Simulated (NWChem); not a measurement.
# One shape, several levels: [C2H2N3]− (SMILES c1nnc[n-]1)

Wanted: a comparison of 4 runs (HF/def2-SVP, M06-2X/6-31G*, PBE0/def2-SVP, B2PLYP/pcseg-2) of [C2H2N3]−. 

The calculation is run with NWChem 7.3.0.

## Step 1: The molecule

[C2H2N3]− has 7 atoms, charge -1, and is taken as a singlet. As SMILES, `c1nnc[n-]1`. The coordinates come from a GFN2-xTB relaxation.

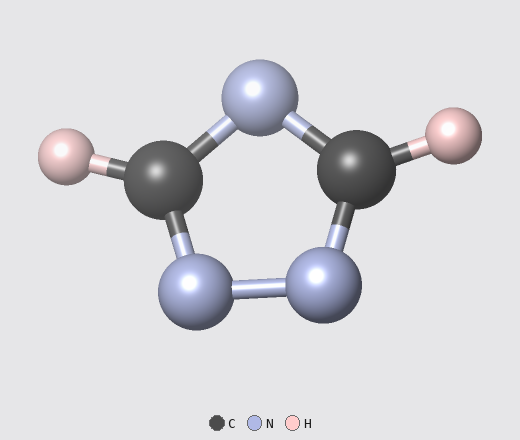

Viewed from a chosen angle; carbon dark grey, nitrogen light blue, hydrogen pink.

## Step 2: Energy and gradient at HF/def2-SVP (run 1)

Contents of nw.nw:

```
start nw
memory 2200 mb
charge -1

geometry units angstroms noautosym nocenter noautoz
  C       -0.158750       0.772120       0.678330
  N       -1.236240       0.441790      -0.010240
  N       -0.846240      -0.563390      -0.830520
  C        0.433720      -0.756090      -0.567290
  N        0.937320       0.054840       0.378610
  H       -0.158380       1.556830       1.424340
  H        1.028580      -1.506100      -1.073240
end

basis "ao basis" spherical bse
  C library def2-SVP
  N library def2-SVP
  H library def2-SVP
end

scf
  thresh 1e-08
  maxiter 80
end

task scf gradient
```

Command:

```console
$ nwchem nw.nw > nw.out
```

The log of the run:

```text
Northwest Computational Chemistry Package (NWChem) 7.3.0
             --------------------------------------------------------

           Job information
           ---------------

    nwchem branch   = 7.3.0
    use scalapack   = T
    input           = nw.nw
    prefix          = nw.
    data base       = ./nw.db
    status          = startup
    nproc           =        1

           Memory information
           ------------------

[... 5 lines left out ...]
    hardfail = no
[... 136 lines left out ...]
 Total energy =    -246.384709
[... 8 lines left out ...]
         Quadratically convergent ROHF
[... 15 lines left out ...]
       Final RHF  results
[... 4 lines left out ...]
      Two-electron energy =    247.811794880356
[... 37 lines left out ...]
                       ROHF Final Molecular Orbital Analysis
[... 230 lines left out ...]
                 ----------------------------------------
                 |  Time  |  1-e(secs)   |  2-e(secs)   |
                 ----------------------------------------
                 |  CPU   |       0.01   |       3.61   |
                 ----------------------------------------
                 |  WALL  |       0.01   |       3.61   |
                 ----------------------------------------

 Task  times  cpu:       21.2s     wall:       21.2s
 Total times  cpu:       21.2s     wall:       21.2s
```

It took 22 s on 1 thread of Intel Xeon Platinum 8175M at 2.50GHz (Skylake/Cascade Lake), shared host; peak memory 0.1 GiB.

## Step 3: Energy and gradient at M06-2X/6-31G(d) (spherical functions) (run 2)

Contents of calc.nw:

```
echo
start calc
title "C2H2N3"
memory 2200 mb
charge -1

geometry units au noautosym nocenter noautoz
 C   -0.29999402   1.45909534   1.28185792
 N   -2.33615502   0.83486210  -0.01935080
 N   -1.59916184  -1.06465280  -1.56945534
 C    0.81961201  -1.42880303  -1.07202273
 N    1.77127809   0.10363258   0.71546921
 H   -0.29929482   2.94198232   2.69161251
 H    1.94373450  -2.84611652  -2.02812967
end

basis spherical bse
 * library 6-31G*
end

dft
 xc m06-2x
 grid xfine
 convergence energy 1e-08
 maxiter 100
 mulliken
 noprint "final vectors analysis"
end

task dft gradient
```

Command:

```console
$ nwchem calc.nw > calc.out
```

The log of the run:

```text
============================== echo of input deck ==============================
echo
start calc
title "C2H2N3"
memory 2200 mb
charge -1

geometry units au noautosym nocenter noautoz
 C   -0.29999402   1.45909534   1.28185792
 N   -2.33615502   0.83486210  -0.01935080
 N   -1.59916184  -1.06465280  -1.56945534
 C    0.81961201  -1.42880303  -1.07202273
 N    1.77127809   0.10363258   0.71546921
 H   -0.29929482   2.94198232   2.69161251
 H    1.94373450  -2.84611652  -2.02812967
end

basis spherical bse
 * library 6-31G*
end

[... 34 lines left out ...]
    hardfail = no
[... 37 lines left out ...]
            Nuclear Dipole moment (a.u.)
[... 104 lines left out ...]
          Convergence on gradient requested:  5.00D-04
[... 54 lines left out ...]
 Total energy =    -246.548549
[... 46 lines left out ...]
      One electron energy =     -645.298202897375
[... 72 lines left out ...]
          Convergence on density requested:  1.00D-05
[... 26 lines left out ...]
          total energy or number of iterations.
[... 38 lines left out ...]
                 ----------------------------------------
                 |  Time  |  1-e(secs)   |  2-e(secs)   |
                 ----------------------------------------
                 |  CPU   |       0.01   |       2.86   |
                 ----------------------------------------
                 |  WALL  |       0.01   |       2.86   |
                 ----------------------------------------

 Task  times  cpu:       89.8s     wall:       89.8s
 Total times  cpu:       89.9s     wall:       89.9s
```

Wall time 91 s (1 thread of Intel Xeon Platinum 8175M at 2.50GHz (Skylake/Cascade Lake), shared host); peak memory 0.13 GiB.

Run 3 isn't shown in full; the table further down has it.

## Step 4: The energy at B2PLYP/pcseg-2 (run 4)

Contents of struct.nw:

```
start struct
title "C2H2N3 B2PLYP"
memory 2200 mb
charge -1
geometry noautosym nocenter noautoz
 C    -0.158750    0.772120    0.678330
 N    -1.236240    0.441790   -0.010240
 N    -0.846240   -0.563390   -0.830520
 C     0.433720   -0.756090   -0.567290
 N     0.937320    0.054840    0.378610
 H    -0.158380    1.556830    1.424340
 H     1.028580   -1.506100   -1.073240
end
basis spherical bse
 C library pcseg-2
 N library pcseg-2
 H library pcseg-2
end
dft
 xc hfexch 0.53 becke88 0.47 lyp 0.73 mp2 0.27
 dftmp2 semidirect
 grid fine
 convergence energy 1e-08
 iterations 100
 mulliken
 print low
end
mp2
 freeze core 5
end
task dft energy
```

Command:

```console
$ nwchem struct.nw > struct.out
```

The log of the run:

```text
Northwest Computational Chemistry Package (NWChem) 7.3.0
             --------------------------------------------------------

           Job information
           ---------------

    nwchem branch   = 7.3.0
    use scalapack   = T
    input           = struct.nw
    prefix          = struct.
    data base       = ./struct.db
    status          = startup
    nproc           =        1

           Memory information
           ------------------

[... 5 lines left out ...]
    hardfail = no
[... 40 lines left out ...]
            Nuclear Dipole moment (a.u.)
[... 106 lines left out ...]
         Total DFT energy =     -241.286051417126
[... 1 line left out ...]
           Coulomb energy =      279.099662684843
[... 1 line left out ...]
 Nuclear repulsion energy =      156.489103448748
[... 61 lines left out ...]
 Semi-direct pass number   1 of   2  for RHF alpha+beta  at      192.7s
 Done moints_semi at      225.6s
 Done maket at      226.7s
 Semi-direct pass number   2 of   2  for RHF alpha+beta  at      226.7s
 Done moints_semi at      260.3s
 Done maket at      261.7s
 Done multipass loop at      261.7s

          -------------------------------------------
          DFT energy                    -241.286051417126
          Unscaled MP2 energy             -1.123715513838
          Total DFT+MP2 energy          -241.589454605862
          -------------------------------------------

 -----------------------
 Task  times  cpu:      261.7s     wall:      261.7s
 Total times  cpu:      261.7s     wall:      261.7s
```

Run time: 4.4 min. Hardware: 1 thread of Intel Xeon Platinum 8175M at 2.50GHz (Skylake/Cascade Lake), shared host; peak memory 0.77 GiB.

## Step 5: Overview of the runs

| run | level | SCF iteration cap | module | integration grid | energy (Eh) | largest force (eV/Å) | wall time |
| --- | --- | --- | --- | --- | --- | --- | --- |
| 1 | HF/def2-SVP | 80 | scf | – | -240.038419 | 0.850 | 22 s |
| 2 | M06-2X/6-31G* (spherical functions) | 100 | dft | xfine | -241.577601 | 0.797 | 91 s |
| 3 | PBE0/def2-SVP | 100 | dft | xfine | -241.226249 | 0.719 | 61 s |
| 4 | B2PLYP/pcseg-2 | 100 | dft | fine | -241.589455 | – | 4.4 min |

## Step 6: Outcome

| quantity | value |
| --- | --- |
| run 4: total energy | -241.58945 Eh |

Totals of different functionals can't be ranked against each other. All runs together took 7.3 min, the longest 4.4 min.
